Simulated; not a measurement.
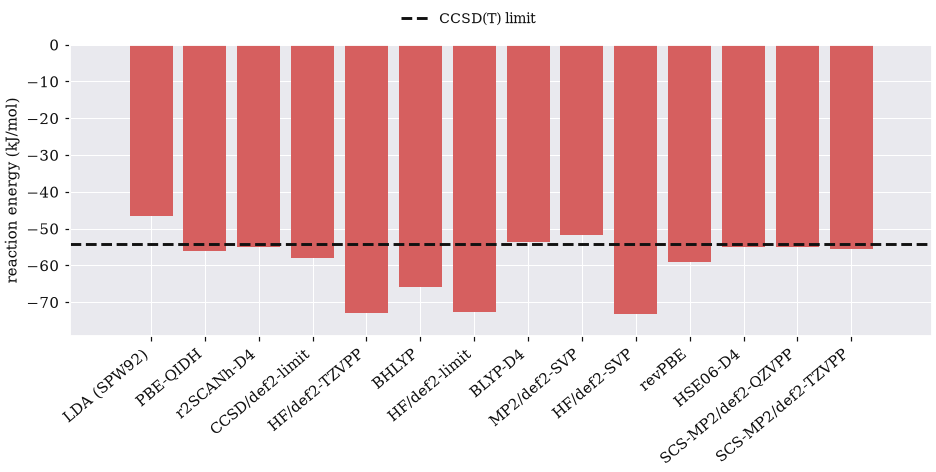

Electronic reaction energy of C₂H₅BO₂ (CC1OB1O) + H₂ ([H][H]) → CH₃BO₂ (OB1CO1) + CH₄ (C) (SMILES in brackets) at several levels (functionals in def2-TZVPP unless a basis is named), isolated molecules at PBE0-D4 triple-zeta geometries, minima by their frequencies, no zero-point or thermal terms. The line is frozen-core CCSD(T) at the basis limit (MP2 extrapolated from triple and quadruple zeta, plus CCSD(T) less MP2 in a smaller set). PBE-QIDH holds a correlation term that converges slowly with the basis, so part of the distance to the limit is basis error. No dispersion term is added to PBE-QIDH, BHLYP and revPBE. The distance of MP2/def2-SVP, HF/def2-SVP, SCS-MP2/def2-QZVPP and SCS-MP2/def2-TZVPP to the limit includes basis error.

Q: Which level comes closest to the line (CCSD(T) limit), and which misses most?

A: Closest BLYP-D4 (−53.6 kJ/mol), against −54.2 kJ/mol; farthest HF/def2-SVP (−73.3 kJ/mol).

Q: Give the values.

A:
```csv
level,kJ/mol,less CCSD(T) limit
LDA (SPW92),−46.7,7.5
PBE-QIDH,−56.1,−2.0
r2SCANh-D4,−54.9,−0.7
CCSD/def2-limit,−58.1,−3.9
HF/def2-TZVPP,−72.8,−18.6
BHLYP,−65.9,−11.8
HF/def2-limit,−72.8,−18.6
BLYP-D4,−53.6,0.6
MP2/def2-SVP,−51.7,2.4
HF/def2-SVP,−73.3,−19.2
revPBE,−59.1,−4.9
HSE06-D4,−54.9,−0.7
SCS-MP2/def2-QZVPP,−54.9,−0.7
SCS-MP2/def2-TZVPP,−55.5,−1.3
CCSD(T) limit,−54.2,0.0
```
